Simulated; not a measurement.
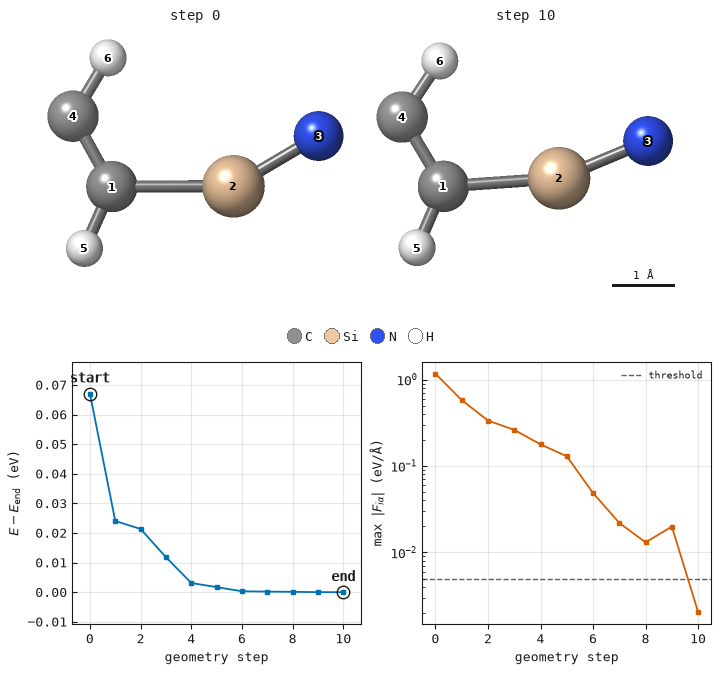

First and last geometry of a relaxation of C2H2NSi (charge −1), with the history of the run. Style: ball-and-stick. Shown at a tilt.



Method: RKS PBE0-D4/def2-TZVPD.

Input file:
```yaml
crystal:
  periodic: [false, false, false]
  atoms:
    - {symbol: C, position_ang: [-0.580262, 0.136845, -0.634032]}
    - {symbol: Si, position_ang: [-0.560289, 2.133391, -0.569147]}
    - {symbol: N, position_ang: [-0.040508, 3.485195, 0.130972]}
    - {symbol: C, position_ang: [0.161570, -0.555582, 0.224406]}
    - {symbol: H, position_ang: [-1.242446, -0.264239, -1.418023]}
    - {symbol: H, position_ang: [0.792378, -0.025077, 0.964213]}
basis:
  gaussian: {orbitals: def2-TZVPD}
total_charge: -1
hamiltonian: {xc: pbe0, dispersion: d4}
relax: {f_tol: 0.005, max_steps: 200}
```

Launched with:
```bash
dft run in.yaml --threads 2 --pin off --events-out ev --progress --plain --max-ram 4352MiB
```

Read the history and describe the run.

Answer. It converged. The largest move after the best rigid fit is that of Si2, 0.16 Å. Largest moves by element: Si 0.16 Å, N 0.08 Å, H 0.06 Å, C 0.03 Å. Near-neighbour distances that change, for instance: C1–Si2 1.998 → 1.899 Å, Si2–N3 1.609 → 1.574 Å, C1–H5 1.102 → 1.087 Å, C4–H6 1.108 → 1.099 Å. Among the angles between lasting bonds that change: C1–Si2–N3 149.0° → 161.2°, C1–C4–H6 120.0° → 115.3°, Si2–C1–H5 113.1° → 116.4°. After 10 geometry steps the energy has fallen by 0.067 eV. Largest force component: 1.2 eV/Å at the start, 0.002 eV/Å at the end. Cost: 40 s on 2 threads of AMD EPYC 7R43 64-Core, on a shared host.
